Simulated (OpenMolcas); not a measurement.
# triplet SiH4: UHF/def2-TZVPP (Cholesky decomposition, PCM benzene)

Wanted: the energy of triplet SiH4. 

The calculation is run with OpenMolcas 26.06.

7 further runs of the same task are left out: 7 set aside as unsound or not needed.

### 1 The structure to begin with

The species is SiH4 (5 atoms), meant as a triplet with charge 0. SMILES of the parent species: `[H][Si]([H])([H])[H]`. Geometry: relaxed at GFN2-xTB. That shape belongs to the parent species and isn't relaxed for this state.

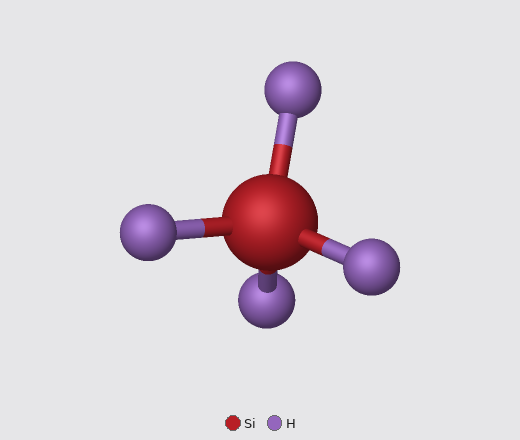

Viewed from a chosen angle; silicon red, hydrogen purple.

### 2 A single-point energy at UHF/def2-TZVPP (Cholesky decomposition, PCM benzene)

The input, test.input:

```
>>> EXPORT MOLCAS_PRINT=2

&GATEWAY
  COORD
  5
  angstrom
  Si       0.000060      -0.000040       0.000090
  H        0.011300      -0.019430       1.460880
  H        1.373450       0.011260      -0.497760
  H       -0.696580       1.196700      -0.465720
  H       -0.688230      -1.188490      -0.497490
  BASIS = def2-TZVPP
  GROUP = Full
  RF-INPUT
  PCM-Model
  Solvent=benzene
  End of RF-Input

&SEWARD
  HIGH

&SCF
  UHF
  SPIN = 3
  PRORBITALS = 1 2
```

The run is started by

```
$ export MOLCAS_MEM=1860
$ pymolcas test.input > test.log
```

Log:

```text
--- Start Module: gateway ---

                                              &GATEWAY

                       available to each process: 1.9 GB of memory, 1 thread

++    Symmetry information:
      ---------------------

                    Character Table for C1

                             E
                    a        1  x, y, xy, Rz, z, xz, Ry, yz, Rx, I
--

++    Basis set information:
      ----------------------

      Basis set label: SI.DEF2-TZVPP.........

      Electronic valence basis set:
      ------------------
      Associated Effective Charge  14.000000 au
      Associated Actual Charge     14.000000 au
      Nuclear Model: Point charge

      Shell  nPrim  nBasis  Cartesian Spherical Contaminant
         s      14       5        X
         p       9       5        X
         d       3       3                 X
         f       1       1                 X

      Basis set label: H.DEF2-TZVPP.........

      Electronic valence basis set:
      ------------------
      Associated Effective Charge   1.000000 au
      Associated Actual Charge      1.000000 au
      Nuclear Model: Point charge

      Shell  nPrim  nBasis  Cartesian Spherical Contaminant
         s       5       3        X
         p       2       2        X
         d       1       1                 X
--

++    Molecular structure info:
      -------------------------

                    ************************************************
                    **** Cartesian Coordinates / bohr, angstrom ****
                    ************************************************

     Center  Label                x              y              z                     x              y              z
        1      SI1              0.000113      -0.000076       0.000170              0.000060      -0.000040       0.000090
        2      H2               0.021354      -0.036717       2.760663              0.011300      -0.019430       1.460880
        3      H3               2.595444       0.021278      -0.940630              1.373450       0.011260      -0.497760
        4      H4              -1.316345       2.261435      -0.880083             -0.696580       1.196700      -0.465720
        5      H5              -1.300566      -2.245921      -0.940120             -0.688230      -1.188490      -0.497490

                    ***************************************
                    *    InterNuclear Distances / bohr    *
                    ***************************************

               1 SI1           2 H2            3 H3            4 H4            5 H5
    1 SI1      0.000000
    2 H2       2.760818        0.000000
    3 H3       2.760671        4.508756        0.000000
    4 H4       2.760859        4.508434        4.508222        0.000000
    5 H5       2.760386        4.508198        4.507670        4.507783        0.000000

                    *******************************************
                    *    InterNuclear Distances / angstrom    *
                    *******************************************

               1 SI1           2 H2            3 H3            4 H4            5 H5
    1 SI1      0.000000
    2 H2       1.460962        0.000000
    3 H3       1.460884        2.385931        0.000000
    4 H4       1.460984        2.385761        2.385648        0.000000
    5 H5       1.460734        2.385635        2.385356        2.385416        0.000000

                    **************************************
                    *    Valence Bond Angles / degree    *
                    **************************************
                          Atom centers                 Phi
                      2 H2       1 SI1      3 H3       109.49
                      2 H2       1 SI1      4 H4       109.47
                      2 H2       1 SI1      5 H5       109.48
                      3 H3       1 SI1      4 H4       109.47
                      3 H3       1 SI1      5 H5       109.46
                      4 H4       1 SI1      5 H5       109.46
--

            Nuclear Potential Energy             21.61574694 au

--- Stop Module: gateway /rc=_RC_ALL_IS_WELL_ ---

--- Start Module: seward ---

                                              &SEWARD

                       available to each process: 1.9 GB of memory, 1 thread

               SEWARD will generate:
                  Multipole Moment integrals up to order  2
                  Kinetic Energy integrals
                  Nuclear Attraction integrals (point charge)
                  One-Electron Hamiltonian integrals
                  Velocity integrals
                  Reaction Field integrals (PCM)
                  Orbital angular momentum around (  0.0001  -0.0001   0.0001 )
                  Velocity quadrupole around (  0.0001  -0.0001   0.0001 )
                  Cholesky decomposed two-electron repulsion integrals
                   - CD Threshold:   1.00E-08

                   Integrals are discarded if absolute value <: 1.00E-40
                   Integral cutoff threshold is set to       <: 1.00E-40

            Nuclear Potential Energy             21.61574694 au

      Basis set specifications :
      Symmetry species         a
      Basis functions           98

--- Stop Module: seward /rc=_RC_ALL_IS_WELL_ ---
--- Module seward spent 3 seconds ---

--- Start Module: scf ---

                                                &SCF

                       available to each process: 1.9 GB of memory, 1 thread

++    Input section:
      --------------

      Header of the integral files:

[... 10 lines left out ...]
      Nuclear repulsion energy =   21.61574694
[... 51 lines left out ...]
++ Convergence information
                               UHF SCF        iterations: Energy and convergence statistics
[... 33 lines left out ...]
       Convergence after  28 Iterations
[... 3 lines left out ...]
 *                                             SCF/KS-DFT Program, Final results                                             *
 *                                                       Final Results                                                       *
[... 149 lines left out ...]
      Title: Natural orbitals
[... 97 lines left out ...]
   56    3.2774    0.0000          5 SI1    *s     (-0.701),     9 SI1    *px    ( 0.776),    14 SI1    *py    ( 0.726),    58 H3     *s     (-1.180),
                                  59 H3     *s     ( 0.814),    60 H3     *px    ( 0.605),    86 H5     *s     ( 0.725),    87 H5     *s     ( 0.670),

[... 7 lines of this table left out ...]
                                  40 SI1    *f1+   ( 0.654),    44 H2     *s     ( 1.053),    45 H2     *s     (-0.582),    47 H2     *px    (-0.528),
                                  86 H5     *s     (-0.966),

   60    5.5641    0.0000          5 SI1    *s     (-1.370),     7 SI1    3px    (-1.533),     8 SI1    *px    ( 2.443),    58 H3     *s     (-2.037),
                                  72 H4     *s     ( 1.534),    86 H5     *s     ( 1.645),

   61    3.4389    0.0000          9 SI1    *px    ( 0.237),    15 SI1    *py    (-0.371),    18 SI1    *pz    (-0.427),    19 SI1    *pz    ( 0.385),
                                  24 SI1    *d1-   ( 0.220),    35 SI1    *d2+   ( 0.238),    52 H2     *d2-   (-0.374),    53 H2     *d1-   ( 0.245),
                                  62 H3     *py    (-0.422),    66 H3     *d2-   ( 0.296),    67 H3     *d1-   (-0.358),    72 H4     *s     ( 0.228),
                                  73 H4     *s     ( 0.403),    75 H4     *px    ( 0.244),    87 H5     *s     (-0.327),    97 H5     *d1+   ( 0.280),
                                  98 H5     *d2+   ( 0.218),

   62    3.2313    0.0000         14 SI1    *py    ( 0.562),    19 SI1    *pz    ( 0.567),    21 SI1    *d2-   (-0.471),    24 SI1    *d1-   (-0.542),
                                  27 SI1    *d0    ( 0.487),    37 SI1    *f2-   ( 0.422),    44 H2     *s     (-0.724),    56 H2     *d2+   (-0.382),
                                  86 H5     *s     ( 0.620),    87 H5     *s     ( 0.678),    91 H5     *py    ( 0.381),    97 H5     *d1+   (-0.391),
[... 16 lines of this table left out ...]
                                  47 H2     *px    (-0.824),    58 H3     *s     ( 0.742),    88 H5     *px    ( 0.469),    89 H5     *px    (-0.525),
                                  91 H5     *py    ( 0.441),

   68    3.6276    0.0000          5 SI1    *s     (-0.758),    14 SI1    *py    ( 0.479),    45 H2     *s     ( 0.474),    58 H3     *s     (-0.540),
                                  64 H3     *pz    ( 0.394),    74 H4     *px    ( 0.425),    78 H4     *pz    (-0.390),    87 H5     *s     ( 0.736),
                                  91 H5     *py    ( 0.509),

   69    6.1865    0.0000         14 SI1    *py    ( 2.705),    23 SI1    *d2-   (-1.495),    44 H2     *s     ( 2.002),    72 H4     *s     (-2.817),
                                  86 H5     *s     ( 2.560),

   70    3.6182    0.0000          5 SI1    *s     (-1.904),

   71    3.5458    0.0000         19 SI1    *pz    (-0.289),    20 SI1    *pz    (-0.440),    27 SI1    *d0    (-0.477),    33 SI1    *d2+   (-0.251),
                                  44 H2     *s     ( 0.393),    45 H2     *s     ( 0.472),    64 H3     *pz    (-0.397),    69 H3     *d1+   ( 0.403),
                                  70 H3     *d2+   ( 0.276),    83 H4     *d1+   (-0.391),    86 H5     *s     (-0.372),    87 H5     *s     (-0.464),
                                  97 H5     *d1+   (-0.247),

   72    3.7428    0.0000          5 SI1    *s     ( 0.330),    19 SI1    *pz    ( 0.559),    36 SI1    *f3-   (-0.298),    40 SI1    *f1+   ( 0.318),
                                  44 H2     *s     (-0.572),    46 H2     *px    (-0.328),    62 H3     *py    ( 0.540),    64 H3     *pz    ( 0.326),
                                  74 H4     *px    (-0.313),    88 H5     *px    ( 0.585),    89 H5     *px    (-0.321),
[... 29 lines of this table left out ...]
   80    4.0258    0.0000         38 SI1    *f1-   (-0.343),    48 H2     *py    ( 0.657),    78 H4     *pz    (-0.551),    90 H5     *py    (-0.351),
                                  92 H5     *pz    ( 0.528),

   81    4.4217    0.0000         24 SI1    *d1-   (-0.508),    30 SI1    *d1+   ( 0.528),    33 SI1    *d2+   ( 0.401),    46 H2     *px    ( 0.452),
                                  47 H2     *px    (-0.566),    48 H2     *py    (-0.490),    49 H2     *py    ( 0.596),    77 H4     *py    ( 0.405),
                                  78 H4     *pz    (-0.642),    79 H4     *pz    ( 0.726),    88 H5     *px    (-0.518),    89 H5     *px    ( 0.647),
[... 6 lines of this table left out ...]
                                  84 H4     *d2+   (-0.373),    92 H5     *pz    (-0.215),    95 H5     *d1-   (-0.213),    97 H5     *d1+   (-0.337),
                                  98 H5     *d2+   (-0.187),

   84    3.3659    0.0000         66 H3     *d2-   ( 0.417),    67 H3     *d1-   ( 0.561),    68 H3     *d0    ( 0.365),

   85    3.3743    0.0000         14 SI1    *py    (-0.256),    19 SI1    *pz    (-0.281),    21 SI1    *d2-   ( 0.299),    44 H2     *s     ( 0.358),
                                  52 H2     *d2-   ( 0.481),    53 H2     *d1-   ( 0.254),    80 H4     *d2-   (-0.252),    82 H4     *d0    ( 0.433),
                                  86 H5     *s     (-0.262),    87 H5     *s     (-0.304),    91 H5     *py    (-0.272),    94 H5     *d2-   (-0.254),
                                  96 H5     *d0    (-0.474),

   86    3.7569    0.0000         19 SI1    *pz    (-0.195),    25 SI1    *d1-   ( 0.221),    48 H2     *py    (-0.195),    52 H2     *d2-   (-0.200),
                                  53 H2     *d1-   ( 0.283),    55 H2     *d1+   (-0.212),    62 H3     *py    ( 0.318),    64 H3     *pz    ( 0.286),
                                  66 H3     *d2-   (-0.276),    68 H3     *d0    ( 0.219),    78 H4     *pz    (-0.244),    81 H4     *d1-   ( 0.189),
[... 12 lines of this table left out ...]
   90    4.8772    0.0000         19 SI1    *pz    (-2.466),    44 H2     *s     ( 2.551),    51 H2     *pz    (-1.936),    86 H5     *s     (-2.261),
                                  91 H5     *py    (-1.403),

   91    4.2000    0.0000         36 SI1    *f3-   ( 0.817),    63 H3     *py    (-0.652),    66 H3     *d2-   ( 0.477),    91 H5     *py    ( 0.448),

   92    4.2594    0.0000         38 SI1    *f1-   (-0.774),    49 H2     *py    ( 0.627),    53 H2     *d1-   (-0.598),    79 H4     *pz    (-0.504),
[... 9 lines of this table left out ...]
                                  74 H4     *px    ( 0.412),    75 H4     *px    (-0.495),    92 H5     *pz    ( 0.696),    93 H5     *pz    (-0.780),

--

++    Molecular properties:
      ---------------------

      Charge (e):
                      =   -0.0000
      Dipole Moment (debye):
      Origin of the operator (angstrom)=    0.0001   -0.0000    0.0001
                   X=  1.4753E+00               Y=  2.0517E+00               Z= -1.7675E+00           Total=  3.0838E+00
      Quadrupole Moment (debye*angstrom):
      Origin of the operator (angstrom)=    0.0001   -0.0000    0.0001
                  XX= -1.5527E+01              XY=  2.2186E+00              XZ= -2.4940E+00              YY= -2.2204E+01
                  YZ=  1.2337E+00              ZZ= -1.8587E+01
      In traceless form (debye*angstrom)
                  XX=  4.8684E+00              XY=  3.3279E+00              XZ= -3.7411E+00              YY= -5.1474E+00
                  YZ=  1.8505E+00              ZZ=  2.7898E-01
--

--- Stop Module: scf /rc=_RC_ALL_IS_WELL_ ---
--- Module scf spent 16 seconds ---

.##################.
.# Happy landing! #.
.##################.

    Timing: Wall=20.03 User=18.84 System=1.10
```

It took 20 s on 1 thread of Arm Neoverse V1, shared host.

### 3 Summary of results

Level: UHF/def2-TZVPP (Cholesky decomposition, PCM benzene).

```
                          quantity          value
                      total energy  -290.97778 Eh
HOMO energy (highest over α and β)       -2.75 eV
 LUMO energy (lowest over α and β)       -2.04 eV
                              ⟨S²⟩          2.015
```
